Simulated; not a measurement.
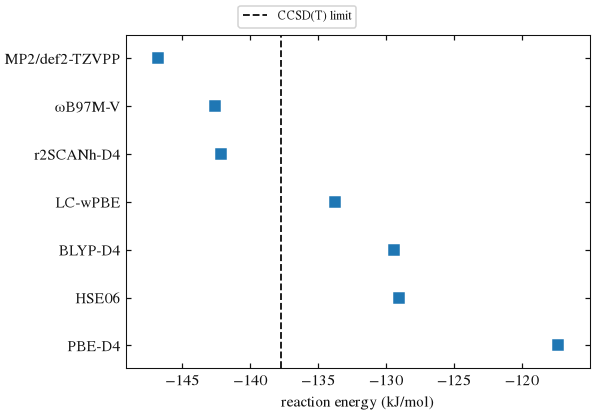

Electronic reaction energy of BSiH₄O₂F (B[Si](O)(O)F) + H₂O (O) → SiH₃O₃F (O[Si](O)(O)F) + BH₃ (B) (SMILES in brackets) at several levels (functionals in def2-TZVPP unless a basis is named), isolated molecules at PBE0-D4 triple-zeta geometries, minima by their frequencies, no zero-point or thermal terms. The line is frozen-core CCSD(T) at the basis limit (MP2 extrapolated from triple and quadruple zeta, plus CCSD(T) less MP2 in a smaller set). No dispersion term is added to LC-wPBE and HSE06. The distance of MP2/def2-TZVPP to the limit includes basis error.

> What do zero-point energy and temperature add?

Zero-point change −3.0 kJ/mol; at 298.15 K and 1 bar the CCSD(T) limit plus thermal terms gives an enthalpy of reaction of −142.3 and a free energy of −135.4 kJ/mol (harmonic PBE0-D4 modes, ideal gas).

> Which level comes closest to the line (CCSD(T) limit), and which misses most?

Closest LC-wPBE (−133.8 kJ/mol), against −137.8 kJ/mol; farthest PBE-D4 (−117.4 kJ/mol).
